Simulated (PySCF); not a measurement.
```xyz
20

C    -2.5792    0.6763    0.0480
C    -2.3868   -0.8076   -0.2730
C    -1.1502   -0.7371    0.6346
Si    0.4797   -0.6180   -0.3303
O     1.0067    0.9380   -0.3706
C     2.3870    0.9938   -0.1584
C     2.8028   -0.2863    0.5967
O     1.7901   -1.2366    0.4392
N    -1.6718    0.5289    1.1842
H    -3.5802    0.9990    0.3423
H    -2.2047    1.3263   -0.7511
H    -2.2172   -1.0636   -1.3150
H    -3.1771   -1.4329    0.1342
H    -1.1064   -1.5133    1.4041
H     0.4197   -1.1867   -1.6774
H     2.6180    1.8963    0.4111
H     2.8924    1.0417   -1.1278
H     3.7361   -0.6914    0.1984
H     2.9267   -0.0880    1.6658
H    -0.9908    1.2717    1.3031
```

Geometry: GFN2-xTB.

All numbers below come from PBE0/pcSseg-1, SCF density, gas phase, non-relativistic in PySCF 2.14.0.

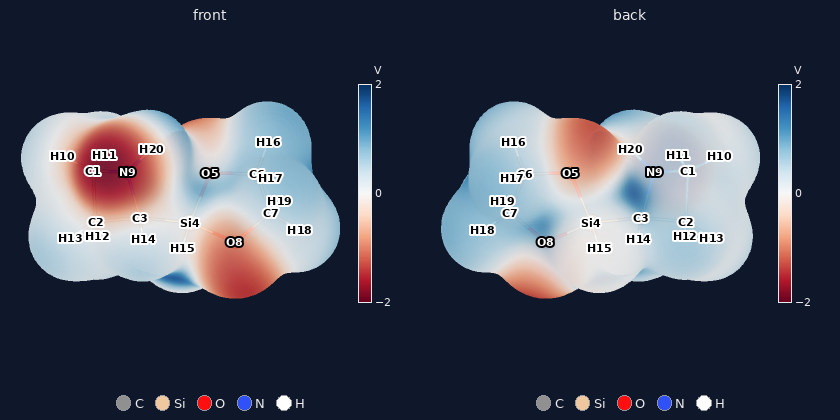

C5H11NO2Si. The electrostatic potential painted on the density surface at 0.002 e/bohr³, seen from the front and from behind; the colour scale runs from red (negative) to blue (positive).

Where is the surface potential most negative and most positive?

The most negative region (about −1.8 V) lies over N9, the most positive (about +1.4 V) over Si4. N9 is a likely acceptor of a hydrogen bond.

Timing: the PBE0/pcSseg-1 NMR shielding run behind this (20 atoms in its input) took 82 s (wall time) on one thread of Intel Xeon at 2.7 GHz, with a peak memory of 1 GiB. The host was shared with other jobs, which can slow a run.
